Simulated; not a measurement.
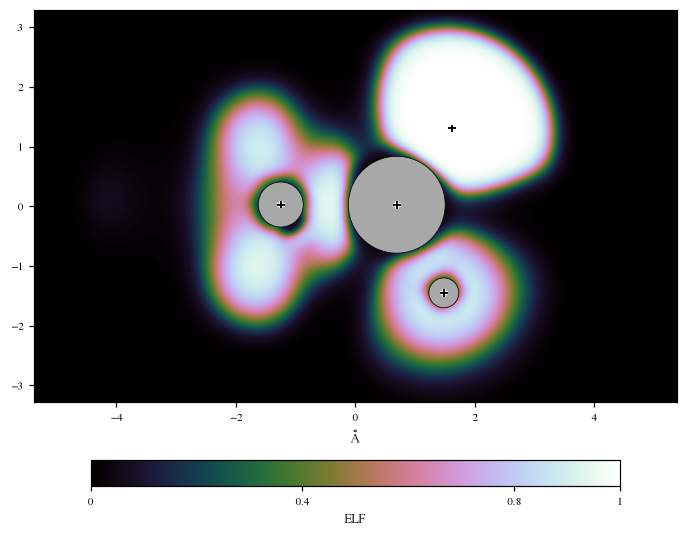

The ELF on a plane through atoms (crosses mark nuclei in the plane; grey discs cover the cores).

Level of theory: isolated molecule in a Gaussian basis; Kohn-Sham density functional theory, functional PBE0.

Candidates:
A. CH6AlFSi
B. BrMgPSi
C. C2H2LiP

> Which candidate gave the map?

Candidate A: CH6AlFSi on the plane of atoms F3, Al2 and H5, which holds C, Al, F and H. Al–F (1.67 Å): the ELF peaks at about 0.85 in the valence shell of F, 0.6 Å from its nucleus, and is about 0.30 at the midpoint. C–Al (1.94 Å): the ELF peaks at about 0.95 between the atoms; a shared but strongly polarised pair.

Time and hardware: 3 timed runs behind this (inputs of 4 to 10 atoms) took 2.8 to 8.4 s of wall time each, on 2 threads of Arm Neoverse V1. The hosts were shared, and the program was a development build.
